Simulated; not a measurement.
# Fe(100) with 4 thermally displaced layers, 2x2: scattering by thermal displacements, part 2 of 3

How much do lattice vibrations at 300 K scatter the electrons of Fe? Layers with random displacements are laid between perfect leads, and the resistance is followed against their length.

unnamed code; plane-wave DFT, PBE, PAW files, collinear spin; ballistic transport by layer matching (Landauer), zero bias; PAW set soft_1.

So far: Set-up; With 4 displaced layers.

**2. With 4 displaced layers (continued)**

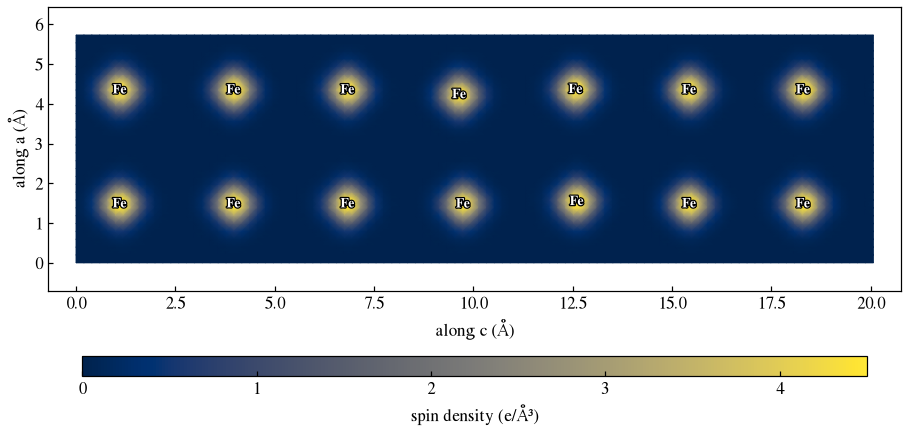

Spin density in the ca plane at fractional y = 0.000, with atoms of Fe within 0.2 Å of it. The map starts off the cell's origin, so that atoms lie inside it.

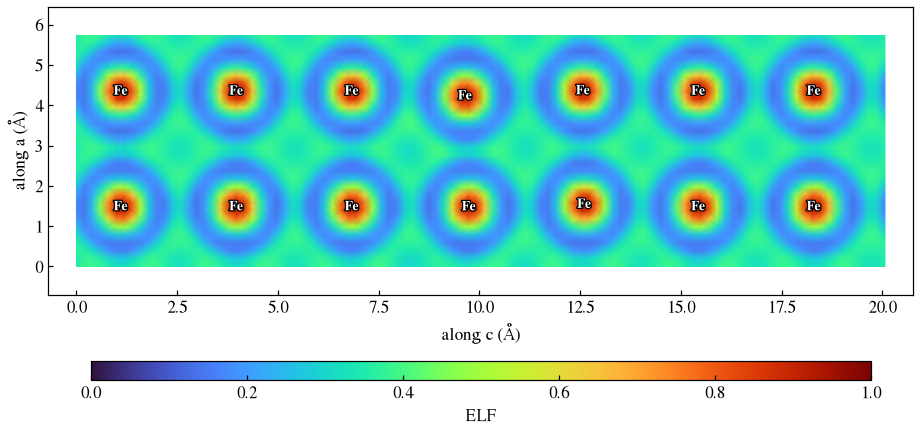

ELF in the ca plane at fractional y = 0.000, with atoms of Fe within 0.2 Å of it. It is the smooth field of the valence electrons, not physical close to the nuclei. The map starts off the cell's origin, so that atoms lie inside it.

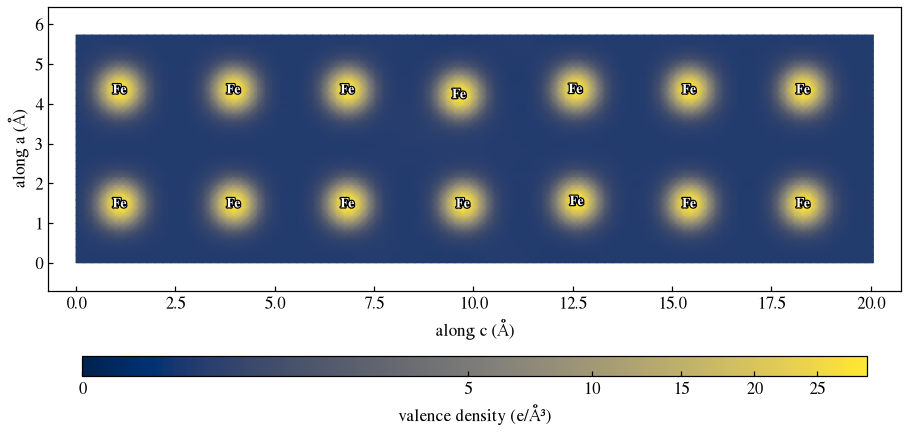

Valence density in the ca plane at fractional y = 0.000, with atoms of Fe within 0.2 Å of it. It is the smooth field of the valence electrons, not physical close to the nuclei. The map starts off the cell's origin, so that atoms lie inside it. The colour scale is stretched toward low values.

Nearest the Fermi level spin up passes 7.16 of 7.97 channels of the lower lead and spin down 3.18 of 3.53.

**3. With 8 displaced layers**

System of this step: Fe(100) with 8 thermally displaced layers, 2x2. The cell holds 72 atoms: 72 Fe. Cell: a = 5.733 Å, b = 5.733 Å, c = 25.798 Å, α = 90.0°, β = 90.0°, γ = 90.0°. It derives from Fe. Regions: lead, 40 atoms (40 Fe); scattering region, 32 atoms (32 Fe). The structure is stacked along c, and the current runs across the ab planes.

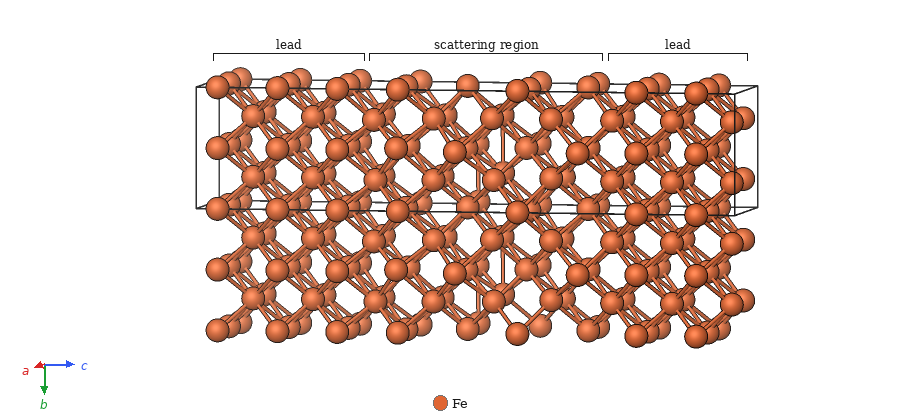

The cell of this step (iron orange). 1×2×1 cells are drawn. Some periodic images of atoms are drawn too.

The input, input.yaml:

```yaml
crystal:
  lattice:
    - [5.733, 0.0, 0.0]
    - [0.0, 5.733, 0.0]
    - [0.0, 0.0, 25.7985]
  atoms:
    - { symbol: Fe, position: [0.0, 0.0, 0.0277777778], spin: 3.0 }
    - { symbol: Fe, position: [0.0, 0.5, 0.0277777778], spin: 3.0 }
    - { symbol: Fe, position: [0.5, 0.0, 0.0277777778], spin: 3.0 }
    - { symbol: Fe, position: [0.5, 0.5, 0.0277777778], spin: 3.0 }
    - { symbol: Fe, position: [0.25, 0.25, 0.0833333333], spin: 3.0 }
    - { symbol: Fe, position: [0.25, 0.75, 0.0833333333], spin: 3.0 }
    - { symbol: Fe, position: [0.75, 0.25, 0.0833333333], spin: 3.0 }
    - { symbol: Fe, position: [0.75, 0.75, 0.0833333333], spin: 3.0 }
    - { symbol: Fe, position: [0.0, 0.0, 0.1388888889], spin: 3.0 }
    - { symbol: Fe, position: [0.0, 0.5, 0.1388888889], spin: 3.0 }
    - { symbol: Fe, position: [0.5, 0.0, 0.1388888889], spin: 3.0 }
    - { symbol: Fe, position: [0.5, 0.5, 0.1388888889], spin: 3.0 }
    - { symbol: Fe, position: [0.25, 0.25, 0.1944444444], spin: 3.0 }
    - { symbol: Fe, position: [0.25, 0.75, 0.1944444444], spin: 3.0 }
    - { symbol: Fe, position: [0.75, 0.25, 0.1944444444], spin: 3.0 }
    - { symbol: Fe, position: [0.75, 0.75, 0.1944444444], spin: 3.0 }
    - { symbol: Fe, position: [0.0, 0.0, 0.25], spin: 3.0 }
    - { symbol: Fe, position: [0.0, 0.5, 0.25], spin: 3.0 }
    - { symbol: Fe, position: [0.5, 0.0, 0.25], spin: 3.0 }
    - { symbol: Fe, position: [0.5, 0.5, 0.25], spin: 3.0 }
    - { symbol: Fe, position: [0.2462743595, 0.2559096886, 0.3046503412], spin: 3.0 }
    - { symbol: Fe, position: [0.2547042278, 0.7604972737, 0.3042597761], spin: 3.0 }
    - { symbol: Fe, position: [0.7631958179, 0.267380116, 0.3081252507], spin: 3.0 }
    - { symbol: Fe, position: [0.7624897174, 0.761753852, 0.3109246301], spin: 3.0 }
    - { symbol: Fe, position: [0.0019917839, 2.23341e-05, 0.3625473817], spin: 3.0 }
    - { symbol: Fe, position: [0.9902672998, 0.4833553347, 0.3590106523], spin: 3.0 }
    - { symbol: Fe, position: [0.5039926077, 0.0050694903, 0.357452348], spin: 3.0 }
    - { symbol: Fe, position: [0.4798158048, 0.4966120522, 0.3606632637], spin: 3.0 }
    - { symbol: Fe, position: [0.2494727378, 0.2571946757, 0.4195930752], spin: 3.0 }
    - { symbol: Fe, position: [0.2524744085, 0.756565854, 0.4140584974], spin: 3.0 }
    - { symbol: Fe, position: [0.73739406, 0.2525316552, 0.4182495293], spin: 3.0 }
    - { symbol: Fe, position: [0.7577828097, 0.7563521373, 0.418534138], spin: 3.0 }
    - { symbol: Fe, position: [0.0086785463, 0.9812226531, 0.4704738423], spin: 3.0 }
    - { symbol: Fe, position: [0.004877733, 0.506394253, 0.4686212481], spin: 3.0 }
    - { symbol: Fe, position: [0.5125711472, 0.9952972446, 0.471668714], spin: 3.0 }
    - { symbol: Fe, position: [0.5029343857, 0.5080334884, 0.4688093242], spin: 3.0 }
    - { symbol: Fe, position: [0.2606084278, 0.2508283178, 0.5259421231], spin: 3.0 }
    - { symbol: Fe, position: [0.2470500271, 0.7265753979, 0.5262355059], spin: 3.0 }
    - { symbol: Fe, position: [0.7519494402, 0.2424014394, 0.5269966312], spin: 3.0 }
    - { symbol: Fe, position: [0.7484272167, 0.7505184753, 0.5302083741], spin: 3.0 }
    - { symbol: Fe, position: [0.9997332036, 0.9972140458, 0.5846160906], spin: 3.0 }
    - { symbol: Fe, position: [0.0222541289, 0.4963269343, 0.5845547016], spin: 3.0 }
    - { symbol: Fe, position: [0.4830967643, 0.0144190253, 0.5849036229], spin: 3.0 }
    - { symbol: Fe, position: [0.5142829875, 0.499367079, 0.5808499191], spin: 3.0 }
    - { symbol: Fe, position: [0.2594959055, 0.2580752644, 0.6368240782], spin: 3.0 }
    - { symbol: Fe, position: [0.2342152468, 0.7548131377, 0.6384807272], spin: 3.0 }
    - { symbol: Fe, position: [0.7779933539, 0.2434174095, 0.6376301437], spin: 3.0 }
    - { symbol: Fe, position: [0.7488129915, 0.7321563642, 0.6367715716], spin: 3.0 }
    - { symbol: Fe, position: [0.0176218621, 0.9985920899, 0.6929955968], spin: 3.0 }
    - { symbol: Fe, position: [0.9863696671, 0.5062207648, 0.6960121481], spin: 3.0 }
    - { symbol: Fe, position: [0.5027483009, 0.9958291127, 0.6951720683], spin: 3.0 }
    - { symbol: Fe, position: [0.5040893119, 0.4927032792, 0.6959264989], spin: 3.0 }
    - { symbol: Fe, position: [0.25, 0.25, 0.75], spin: 3.0 }
    - { symbol: Fe, position: [0.25, 0.75, 0.75], spin: 3.0 }
    - { symbol: Fe, position: [0.75, 0.25, 0.75], spin: 3.0 }
    - { symbol: Fe, position: [0.75, 0.75, 0.75], spin: 3.0 }
    - { symbol: Fe, position: [0.0, 0.0, 0.8055555556], spin: 3.0 }
    - { symbol: Fe, position: [0.0, 0.5, 0.8055555556], spin: 3.0 }
    - { symbol: Fe, position: [0.5, 0.0, 0.8055555556], spin: 3.0 }
    - { symbol: Fe, position: [0.5, 0.5, 0.8055555556], spin: 3.0 }
    - { symbol: Fe, position: [0.25, 0.25, 0.8611111111], spin: 3.0 }
    - { symbol: Fe, position: [0.25, 0.75, 0.8611111111], spin: 3.0 }
    - { symbol: Fe, position: [0.75, 0.25, 0.8611111111], spin: 3.0 }
    - { symbol: Fe, position: [0.75, 0.75, 0.8611111111], spin: 3.0 }
    - { symbol: Fe, position: [0.0, 0.0, 0.9166666667], spin: 3.0 }
    - { symbol: Fe, position: [0.0, 0.5, 0.9166666667], spin: 3.0 }
    - { symbol: Fe, position: [0.5, 0.0, 0.9166666667], spin: 3.0 }
    - { symbol: Fe, position: [0.5, 0.5, 0.9166666667], spin: 3.0 }
    - { symbol: Fe, position: [0.25, 0.25, 0.9722222222], spin: 3.0 }
    - { symbol: Fe, position: [0.25, 0.75, 0.9722222222], spin: 3.0 }
    - { symbol: Fe, position: [0.75, 0.25, 0.9722222222], spin: 3.0 }
    - { symbol: Fe, position: [0.75, 0.75, 0.9722222222], spin: 3.0 }
magnetization:
  spin_polarized: true
kpoints:
  mp_grid: { grid: [4, 4, 1] }
hamiltonian:
  xc: pbe
  pseudopotentials: { kind: paw, paw: { folder: soft_1 } }
scf:
  occupations: { method: fermi_dirac, width: 0.1 }
output:
  transmission: { leads: [[0, 4]], kmesh: [8, 8], e_range: [-0.05, 0.05], de: 0.05 }
  write_potential: true
  write_density: true
  volumetric_format: npy
```

The run is started by

```
$ dft run input.yaml --threads 4 --pin off --max-ram 15360MiB --backend cpu --events-out ev --progress --plain --runs-dir out
```

Numbers of over 12 decimals in the logs are rounded to 6 here.

Output:

```text
[...]
Crystal: 72 atoms, lattice volume = 847.927 Å³
Basis set: ecut = 420 eV, 16651 PW (Γ)
Bands: 821, of which v1, the nominal top of the filled ones, is band 576 counted from 1 (575 counted from 0)
Symmetry: 1 space group operations
[...]
k-points: 10 of 16 (time reversal used)
[...]
Starting moments: Σ|m| = 216 μB on 72 of 72 sites
[...]
SCF iter   1: F=—  HF=-322595.068504 eV  |F-HF|=—  |Δ(HF+E_count)|=         —  Δρ=1.15e-1 (↑1.15e-1 ↓4.47e-2)  dr2=8.57e1  dr2_m=3.25e1  M=155.198 μB ∫|m|=158.051 μB  β_m=0.30  ethr=3.10e-3  ⟨swp⟩=5.0  Hψ=55475  notcnv=0  defer=638
[...]
SCF iter  17: F=-322594.087391 eV  HF=-322594.087391 eV  |F-HF|=7.12e-8  |Δ(HF+E_count)|=  6.40e-10  Δρ=7.65e-7 (↑7.65e-7 ↓6.18e-7)  dr2=7.14e-8  dr2_m=4.79e-10  M=159.778 μB ∫|m|=168.996 μB  ethr=1.00e-12  ⟨swp⟩=7.8  Hψ=73607  notcnv=0
SCF 1 converged in 17 iterations: F = -322594.087391 eV  dr2 = 7.14e-8
[...]
transmission: 226 of 2244 steps passed
transmission: 452 of 2244 steps passed
[...]
transmission: 2244 of 2244 steps passed
[...]
SCF converged after 17 iterations
Magnetization: 159.7783 μB (655.8891 up, 496.1109 down)
Absolute magnetization: 169.0081 μB (∫|ρ↑−ρ↓|, with the PAW one-centre terms)
[...]
Per-site moments (μB) at R_I (Å): [(2.277609, 1.024016), (2.279985, 1.024016), (2.280282, 1.024016), (2.278111, 1.024016), (2.278869, 1.024016), (2.281119, 1.024016), (2.276573, 1.024016), (2.275063, 1.024016), (2.278726, 1.024016), (2.279698, 1.024016), (2.287570, 1.024016), (2.287187, 1.024016), (2.277416, 1.024016), (2.294029, 1.024016), (2.278328, 1.024016), (2.286327, 1.024016), (2.304313, 1.008481), (2.292050,  [...]
Free energy (F): -322594.087391 eV
[...]
Internal energy: -322591.796094 eV  (E = F + TS)
E sigma→0 (E₀):  -322592.941742 eV
Entropy (-TS):   -2.291297 eV (-31.824 meV/atom)
Fermi energy:    17.628216 eV
[...]
--- Band table (eV; the first three rows and the last of 20) ---
  k-point 0 ↑: bands = [... 572 lower, 16.6986, 16.7095, 16.7113, 16.7125, 16.7174, 16.7190, 16.7230, 16.7250, ... 241 higher]
  k-point 1 ↑: bands = [... 572 lower, 16.6475, 16.6510, 16.6594, 16.6899, 16.6942, 16.6993, 16.7048, 16.7133, ... 241 higher]
  k-point 2 ↑: bands = [... 572 lower, 16.6389, 16.6424, 16.6556, 16.6700, 16.6733, 16.6758, 16.6808, 16.6824, ... 241 higher]
  k-point 9 ↓: bands = [... 572 lower, 19.2096, 19.2118, 19.2196, 19.2252, 19.2301, 19.2354, 19.2378, 19.2436, ... 241 higher]
--- Transmission ---
  basis      : 293 plane waves across, 33 finite elements along
  points     : 34, standing for a mesh of 8 x 8
[...]
channels       : 7.968750e0 up, 3.593750e0 down
[...]
junction   : crystal 0 to crystal 0, 1.43 to 24.37 Å
    transmission   : 6.301758e0 up, 2.886979e0 down
[...]
```

Elapsed: 45 min, on 4 threads of Intel Xeon Platinum 8259CL at 2.50GHz (Skylake/Cascade Lake), shared host; peak memory 9.5 GiB.

This step gave:

```
free energy                  : -322594.0874 eV
energy at zero smearing      : -322592.9417 eV
magnetization                : 159.8 μB
absolute magnetization       : 169.0 μB
transmission, spin up        : 6.302
transmission, spin down      : 2.887
open channels, spin down     : 3.594
step of the lead's potential : 3.4 meV
```

Per spin. The transmission, zone mean by energy, zero at the Fermi level:

```
energy (eV)  T up  T down
    -0.0500  6.27    2.99
     0.0000  6.30    2.89
     0.0500  5.88    2.68
```

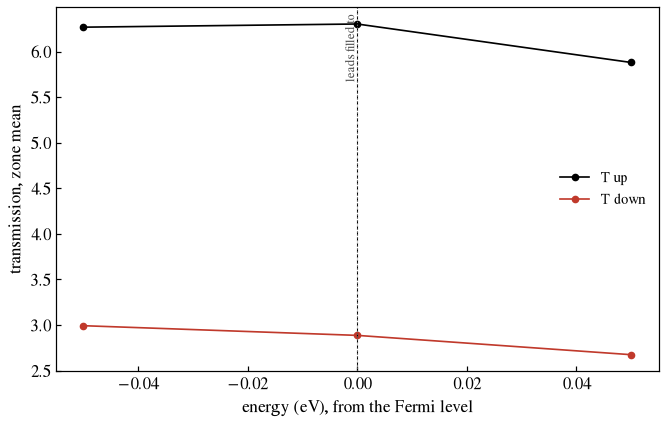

Transmission, zone mean, plotted against energy.

Nearest the Fermi level spin up passes 6.30 of 7.97 channels of the lower lead and spin down 2.89 of 3.59.

(Part 2 of 3 ends here.)

[Logs are printed without paths, hosts, clocks, repeated set-up lines and the standing remarks that a program may print on its own settings, such as how far it seeks lower states.]

[Hosts, paths, dates, database ids (printed as entryN), source tags and the programs' standing remarks are cut or masked in the printed files.]
